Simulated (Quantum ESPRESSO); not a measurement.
# Nb (Im-3m): from the cell to the phonon bands

How does Nb (Im-3m) vibrate, and is this structure a minimum?

Program: Quantum ESPRESSO 7.5. Level of theory: DFT PBEsol, scalar-relativistic, plane waves, PseudoDojo norm-conserving pseudopotentials. Results are calculated unless marked as measured.

The database entry behind the starting cell differs from later determinations by our own check (about 0.8 % long, hydrogen-cycled sample), so it need not match the best structure at ambient conditions.

### Step 1. Starting point

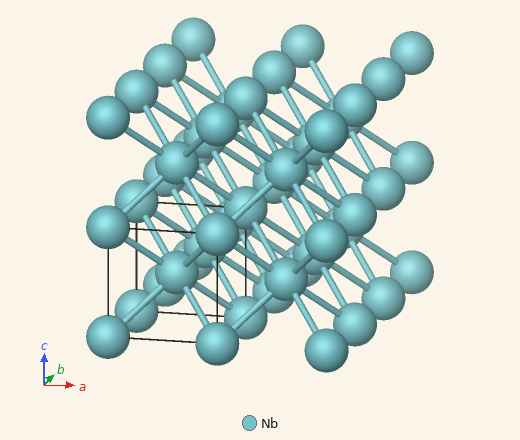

Start, viewed slightly off an axis; niobium teal. 2×3×2 cells are drawn. This picture shows the conventional cell, with its axes. Some periodic images of atoms are drawn too.

As a file:

```cif
data_structure
_symmetry_space_group_name_H-M 'Im-3m'
_symmetry_Int_Tables_number 229
_cell_length_a 3.3279
_cell_length_b 3.3279
_cell_length_c 3.3279
_cell_angle_alpha 90.000
_cell_angle_beta 90.000
_cell_angle_gamma 90.000
_cell_volume 36.86
loop_
_atom_site_label
_atom_site_type_symbol
_atom_site_symmetry_multiplicity
_atom_site_Wyckoff_symbol
_atom_site_fract_x
_atom_site_fract_y
_atom_site_fract_z
_atom_site_occupancy
Nb1 Nb 2 a 0.00000 0.00000 0.00000 1
```

### Step 2. A first look

Before anything dear is run, a loose run with smearing shows whether this is a metal and how far the cell is from rest.

Contents of probe.in:

```
&CONTROL
  calculation = 'scf'
  prefix      = 'x'
  outdir      = './tmp'
  pseudo_dir  = './pseudo'
  tprnfor     = .true.
  tstress     = .true.
  verbosity   = 'high'
/
&SYSTEM
  ibrav       = 0
  nat         = 1
  ntyp        = 1
  ecutwfc     = 82.0
  occupations = 'smearing'
  smearing    = 'gaussian'
  degauss     = 0.01
/
&ELECTRONS
  conv_thr         = 1.0d-07
  mixing_beta      = 0.7
  electron_maxstep = 100
/
ATOMIC_SPECIES
 Nb     92.9064  Nb.upf
CELL_PARAMETERS angstrom
    -1.663950000    1.663950000    1.663950000
     1.663950000   -1.663950000    1.663950000
     1.663950000    1.663950000   -1.663950000
ATOMIC_POSITIONS crystal
 Nb     0.000000000   0.000000000   0.000000000
K_POINTS automatic
 8 8 8 0 0 0
```

Started as:

```console
> OMP_NUM_THREADS=1 mpirun -n 4 pw.x -nk 4 -in probe.in > probe.out
```

The program printed:

```text
[banners, grids, parts of the stress and lines that vanish by symmetry left out]
Program PWSCF v.7.5
     Message from routine setup:
     using ibrav=0 with symmetry is DISCOURAGED, use correct ibrav instead
[...]
kinetic-energy cutoff     =      82.0000  Ry
     charge density cutoff     =     328.0000  Ry
     scf convergence threshold =      1.0E-07
[...]
Exchange-correlation= PBESOL
                           (   1   4  10   8   0   0   0)
[...]
48 Sym. Ops., with inversion, found
[...]
(     0          1          0      )
                  (     0          0          1      )
[...]
(  0.0000000  1.0000000 -0.0000000 )
                  ( -0.0000000 -0.0000000  1.0000000 )
[...]
(     1          0          0      )
                  (    -1         -1         -1      )
[...]
(  1.0000000 -0.0000000  0.0000000 )
                  ( -0.0000000 -1.0000000 -0.0000000 )
[...]
(    -1          0          0      )
                  (     0          0         -1      )
[...]
( -1.0000000 -0.0000000  0.0000000 )
                  (  0.0000000  1.0000000 -0.0000000 )
[...]
number of k points=    29  Gaussian smearing, width (Ry)=  0.0100
[...]
End of self-consistent calculation
[...]
the Fermi energy is    17.2590 ev
!    total energy              =    -124.50407194 Ry
[...]
convergence has been achieved in   6 iterations
[...]
atom    1 type  1   force =     0.00000000    0.00000000    0.00000000
[...]
Total force =     0.000000     Total SCF correction =     0.000000
[...]
total   stress  (Ry/bohr**3)                   (kbar)     P=      -79.24
[...]
XML data file, charge density, pseudopotentials, collected wavefunctions

   JOB DONE.
```

It took 2.2 s on 4 MPI ranks of Arm Neoverse V1, shared host; 7.3 s of CPU time.

This step gave:

```yaml
volume_per_atom: 18.43 Å³
pressure: -7.924 GPa
gap_on_the_k_mesh: 0 eV
```

No gap opens on this mesh, so smearing is kept; the start stands at -7.9 GPa.

### Step 3. Relaxing the cell and atoms

The relaxation runs at a cutoff a fifth above that of the response, since stress converges more slowly with the basis than frequencies do. Forces and stress are brought to rest with tight thresholds.

Contents of relax.in:

```
&CONTROL
  calculation   = 'vc-relax'
  prefix        = 'x'
  outdir        = './tmp'
  pseudo_dir    = './pseudo'
  tprnfor       = .true.
  tstress       = .true.
  forc_conv_thr = 2.0d-05
  etot_conv_thr = 1.0d-07
  nstep         = 40
/
&SYSTEM
  ibrav       = 0
  nat         = 1
  ntyp        = 1
  ecutwfc     = 98
  occupations = 'smearing'
  smearing    = 'mv'
  degauss     = 0.02
/
&ELECTRONS
  conv_thr         = 1.0d-11
  mixing_beta      = 0.7
  electron_maxstep = 100
/
&IONS
/
&CELL
  press_conv_thr = 0.2
/
ATOMIC_SPECIES
 Nb     92.9064  Nb.upf
CELL_PARAMETERS angstrom
    -1.663950000    1.663950000    1.663950000
     1.663950000   -1.663950000    1.663950000
     1.663950000    1.663950000   -1.663950000
ATOMIC_POSITIONS crystal
 Nb     0.000000000   0.000000000   0.000000000
K_POINTS automatic
 16 16 16 0 0 0
```

Started as:

```console
> OMP_NUM_THREADS=1 mpirun -n 4 pw.x -nk 4 -in relax.in > relax.out
```

The program printed:

```text
[banners, grids, parts of the stress and lines that vanish by symmetry left out]
[banner, memory and clock lines left out]
Program PWSCF v.7.5

[...]
kinetic-energy cutoff     =      98.0000  Ry
     charge density cutoff     =     392.0000  Ry
     scf convergence threshold =      1.0E-11
[...]
energy convergence thresh.=      1.0E-07
     force convergence thresh. =      2.0E-05
     press convergence thresh. =      2.0E-01
     Exchange-correlation= PBESOL
                           (   1   4  10   8   0   0   0)
[...]
48 Sym. Ops., with inversion, found
[...]
number of k points=   145  Marzari-Vanderbilt smearing, width (Ry)=  0.0200
[...]
End of self-consistent calculation
[...]
the Fermi energy is    17.3842 ev
!    total energy              =    -124.50143880 Ry
[...]
convergence has been achieved in   7 iterations
[...]
atom    1 type  1   force =     0.00000000    0.00000000    0.00000000
     Total force =     0.000000     Total SCF correction =     0.000000
[...]
total   stress  (Ry/bohr**3)                   (kbar)     P=      -83.69
[...]
number of bfgs steps    =   0
[...]
CELL_PARAMETERS (angstrom)
[...]
ATOMIC_POSITIONS (crystal)
Nb               0.0000000000        0.0000000000        0.0000000000
[...]
New effective cutoffs (rho, wfc):  402.67  100.84
[...]
End of self-consistent calculation
[...]
the Fermi energy is    18.2708 ev
!    total energy              =    -124.50320038 Ry
[...]
convergence has been achieved in   7 iterations
[...]
atom    1 type  1   force =     0.00000000    0.00000000    0.00000000
     Total force =     0.000000     Total SCF correction =     0.000000
[...]
total   stress  (Ry/bohr**3)                   (kbar)     P=      -12.82
[...]
number of bfgs steps    =   1
[...]
CELL_PARAMETERS (angstrom)
[...]
ATOMIC_POSITIONS (crystal)
Nb               0.0000000000        0.0000000000        0.0000000000
[...]
New effective cutoffs (rho, wfc):  404.71  101.36
[...]
End of self-consistent calculation
[...]
the Fermi energy is    18.4307 ev
!    total energy              =    -124.50323690 Ry
[...]
convergence has been achieved in   8 iterations
[...]
atom    1 type  1   force =     0.00000000    0.00000000    0.00000000
     Total force =     0.000000     Total SCF correction =     0.000000
[...]
total   stress  (Ry/bohr**3)                   (kbar)     P=        0.97
[...]
number of bfgs steps    =   2
[...]
CELL_PARAMETERS (angstrom)
[...]
ATOMIC_POSITIONS (crystal)
Nb               0.0000000000        0.0000000000        0.0000000000
[...]
New effective cutoffs (rho, wfc):  404.57  101.32
[...]
End of self-consistent calculation
[...]
the Fermi energy is    18.4194 ev
!    total energy              =    -124.50323711 Ry
[...]
convergence has been achieved in   6 iterations
[...]
atom    1 type  1   force =     0.00000000    0.00000000    0.00000000
     Total force =     0.000000     Total SCF correction =     0.000000
[...]
total   stress  (Ry/bohr**3)                   (kbar)     P=       -0.01
[...]
number of bfgs steps    =   3
[...]
small trust_radius: resetting bfgs history
[...]
CELL_PARAMETERS (angstrom)
[...]
ATOMIC_POSITIONS (crystal)
Nb               0.0000000000        0.0000000000        0.0000000000
[...]
New effective cutoffs (rho, wfc):  404.57  101.32
[...]
End of self-consistent calculation
[...]
the Fermi energy is    18.4196 ev
!    total energy              =    -124.50323711 Ry
[...]
convergence has been achieved in   3 iterations
[...]
atom    1 type  1   force =     0.00000000    0.00000000    0.00000000
     Total force =     0.000000     Total SCF correction =     0.000000
[...]
total   stress  (Ry/bohr**3)                   (kbar)     P=       -0.00
[...]
bfgs converged in   5 scf cycles and   4 bfgs steps
[...]
End of BFGS Geometry Optimization
     Final enthalpy           =    -124.5032371094 Ry
     File ./tmp/x.bfgs deleted, as requested
[...]
CELL_PARAMETERS (angstrom)
[...]
ATOMIC_POSITIONS (crystal)
Nb               0.0000000000        0.0000000000        0.0000000000
[...]
Final scf calculation at the relaxed structure.
[...]
kinetic-energy cutoff     =      98.0000  Ry
     charge density cutoff     =     392.0000  Ry
     scf convergence threshold =      1.0E-13
[...]
press convergence thresh. =      2.0E-01
     Exchange-correlation= PBESOL
                           (   1   4  10   8   0   0   0)
[...]
48 Sym. Ops., with inversion, found
[...]
number of k points=   145  Marzari-Vanderbilt smearing, width (Ry)=  0.0200
[...]
c_bands:  1 eigenvalues not converged
     c_bands:  1 eigenvalues not converged
     c_bands:  1 eigenvalues not converged
[...]
End of self-consistent calculation
[...]
the Fermi energy is    18.4196 ev
!    total energy              =    -124.50323001 Ry
[...]
convergence has been achieved in   9 iterations
[...]
atom    1 type  1   force =     0.00000000    0.00000000    0.00000000
     Total force =     0.000000     Total SCF correction =     0.000000
[...]
total   stress  (Ry/bohr**3)                   (kbar)     P=        0.01
[...]
XML data file, charge density, pseudopotentials, collected wavefunctions
```

The job ended after 65 s (4 MPI ranks).

The steps of the relaxation:

| step | energy less that of the first step (eV) | largest force (eV/Å) | pressure (GPa) | volume (Å³) |
| --- | --- | --- | --- | --- |
| 1 | 0.0000 | 0.0000 | -8.37 | 18.43 |
| 2 | -0.0240 | 0.0000 | -1.28 | 17.65 |
| 3 | -0.0245 | 0.0000 | 0.10 | 17.52 |
| 4 | -0.0245 | 0.0000 | 0.00 | 17.53 |
| 5 | -0.0245 | 0.0000 | 0.00 | 17.53 |
| 6 | -0.0244 | 0.0000 | 0.00 | 17.53 |

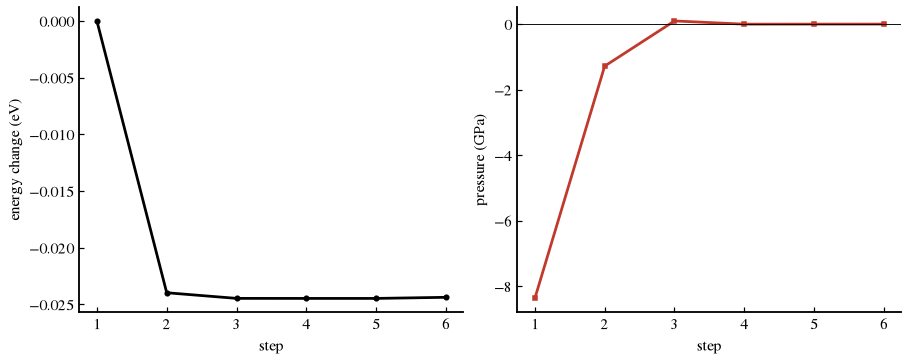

Energy and pressure along the relaxation.

| conventional cell, symmetrised | before | after | change |
| --- | --- | --- | --- |
| a (Å) | 3.328 | 3.273 | -1.7 % |
| b (Å) | 3.328 | 3.273 | -1.7 % |
| c (Å) | 3.328 | 3.273 | -1.7 % |
| volume (Å³/atom) | 18.43 | 17.53 | -4.9 % |

Final coordinates:

```cif
data_structure
_symmetry_space_group_name_H-M 'P 1'
_symmetry_Int_Tables_number 1
_cell_length_a 2.8344
_cell_length_b 2.8344
_cell_length_c 2.8344
_cell_angle_alpha 109.471
_cell_angle_beta 109.471
_cell_angle_gamma 109.471
_cell_volume 17.53
loop_
_atom_site_label
_atom_site_type_symbol
_atom_site_fract_x
_atom_site_fract_y
_atom_site_fract_z
_atom_site_occupancy
Nb1 Nb 0.00000 0.00000 0.00000 1
```

The last row of the table of steps is pw.x's closing run on a basis chosen anew for the final cell, so its energy can jump.

Read from the output:

```
volume per atom : 17.53 Å³
pressure        : 0.001 GPa
```

The volume changes by -4.9 % from the cell with which this run began.

### Step 4. Self-consistent run for the response

The response is built on this ground state, so it is converged far tighter than an energy would need. Smearing stays on, as the first look found no gap above 0.3 eV.

Contents of scf.in:

```
&CONTROL
  calculation = 'scf'
  prefix      = 'x'
  outdir      = './tmp'
  pseudo_dir  = './pseudo'
  tprnfor     = .true.
  tstress     = .true.
/
&SYSTEM
  ibrav       = 0
  nat         = 1
  ntyp        = 1
  ecutwfc     = 82.0
  occupations = 'smearing'
  smearing    = 'mv'
  degauss     = 0.02
/
&ELECTRONS
  conv_thr         = 1.0d-12
  mixing_beta      = 0.7
  electron_maxstep = 100
/
ATOMIC_SPECIES
 Nb     92.9064  Nb.upf
CELL_PARAMETERS angstrom
    -1.636431589    1.636431589    1.636431589
     1.636431589   -1.636431589    1.636431589
     1.636431589    1.636431589   -1.636431589
ATOMIC_POSITIONS crystal
 Nb     0.000000000   0.000000000   0.000000000
K_POINTS automatic
 16 16 16 0 0 0
```

Started as:

```console
> OMP_NUM_THREADS=1 mpirun -n 4 pw.x -nk 4 -in scf.in > scf.out
```

The program printed:

```text
[banners, grids, parts of the stress and lines that vanish by symmetry left out]
[banner, memory and clock lines left out]
Program PWSCF v.7.5

[...]
kinetic-energy cutoff     =      82.0000  Ry
     charge density cutoff     =     328.0000  Ry
     scf convergence threshold =      1.0E-12
[...]
Exchange-correlation= PBESOL
                           (   1   4  10   8   0   0   0)
[...]
48 Sym. Ops., with inversion, found
[...]
number of k points=   145  Marzari-Vanderbilt smearing, width (Ry)=  0.0200
[...]
End of self-consistent calculation
[...]
the Fermi energy is    18.4196 ev
!    total energy              =    -124.50320420 Ry
[...]
convergence has been achieved in   9 iterations
[...]
atom    1 type  1   force =     0.00000000    0.00000000    0.00000000
     Total force =     0.000000     Total SCF correction =     0.000000
[...]
total   stress  (Ry/bohr**3)                   (kbar)     P=       -0.36
[...]
XML data file, charge density, pseudopotentials, collected wavefunctions
```

The job ended after 8.2 s (4 MPI ranks).

Read from the output:

* pressure: -0.036 GPa

The cell stands at -0.036 GPa, close enough for phonons.

### Step 5. Levels on a dense mesh

The coupling is a sum over pairs of states at the Fermi level and needs a much denser mesh than the density does.

scf_fit.in, as its differences from scf.in of step 4:

```diff
@@ -16,5 +16,6 @@
   degauss     = 0.02
+  la2F        = .true.
 /
 &ELECTRONS
-  conv_thr         = 1.0d-12
+  conv_thr         = 1.0d-10
   mixing_beta      = 0.7
@@ -31,2 +32,2 @@
 K_POINTS automatic
- 16 16 16 0 0 0
+ 32 32 32 0 0 0
```

Started as:

```console
> OMP_NUM_THREADS=1 mpirun -n 4 pw.x -nk 4 -in scf_fit.in > scf_fit.out
```

The program printed:

```text
[banners, grids, parts of the stress and lines that vanish by symmetry left out]
[banner, memory and clock lines left out]
Program PWSCF v.7.5

[...]
kinetic-energy cutoff     =      82.0000  Ry
     charge density cutoff     =     328.0000  Ry
     scf convergence threshold =      1.0E-10
[...]
Exchange-correlation= PBESOL
                           (   1   4  10   8   0   0   0)
[...]
48 Sym. Ops., with inversion, found
[...]
number of k points=   897  Marzari-Vanderbilt smearing, width (Ry)=  0.0200
[...]
End of self-consistent calculation
[...]
the Fermi energy is    18.4265 ev
!    total energy              =    -124.50314035 Ry
[...]
convergence has been achieved in   7 iterations
[...]
atom    1 type  1   force =     0.00000000    0.00000000    0.00000000
     Total force =     0.000000     Total SCF correction =     0.000000
[...]
total   stress  (Ry/bohr**3)                   (kbar)     P=       -0.10
[...]
XML data file, charge density, pseudopotentials, collected wavefunctions
```

Elapsed: 36 s, on 4 MPI ranks; 2.4 min of CPU time.

Read from the output:

```
pressure : -0.01 GPa
```

### Step 6. Self-consistent run for the response

The run on the dense mesh left its levels for the electron-phonon sums; ph.x needs the ground state on the coarse mesh, so pw.x runs once more in the same folder.

scf.in is that of step 4.

Started as:

```console
> OMP_NUM_THREADS=1 mpirun -n 4 pw.x -nk 4 -in scf.in > scf.out
```

The program printed:

```text
[banners, grids, parts of the stress and lines that vanish by symmetry left out]
[banner, memory and clock lines left out]
Program PWSCF v.7.5

[...]
kinetic-energy cutoff     =      82.0000  Ry
     charge density cutoff     =     328.0000  Ry
     scf convergence threshold =      1.0E-12
[...]
Exchange-correlation= PBESOL
                           (   1   4  10   8   0   0   0)
[...]
48 Sym. Ops., with inversion, found
[...]
number of k points=   145  Marzari-Vanderbilt smearing, width (Ry)=  0.0200
[...]
End of self-consistent calculation
[...]
the Fermi energy is    18.4196 ev
!    total energy              =    -124.50320420 Ry
[...]
convergence has been achieved in   9 iterations
[...]
atom    1 type  1   force =     0.00000000    0.00000000    0.00000000
     Total force =     0.000000     Total SCF correction =     0.000000
[...]
total   stress  (Ry/bohr**3)                   (kbar)     P=       -0.36
[...]
XML data file, charge density, pseudopotentials, collected wavefunctions
```

Elapsed: 8 s, on 4 MPI ranks; 31 s of CPU time.

Numbers from this step:

```yaml
pressure: -0.036 GPa
```

[end of part 1 of 3]

[Host names and launcher messages were left out of these logs when they were recorded.]

[Logs are printed without paths, hosts, clocks, repeated set-up lines and the standing remarks that a program may print on its own settings, such as how far it seeks lower states.]

[Hosts, paths, dates, database ids (printed as entryN), source tags and the programs' standing remarks are cut or masked in the printed files.]
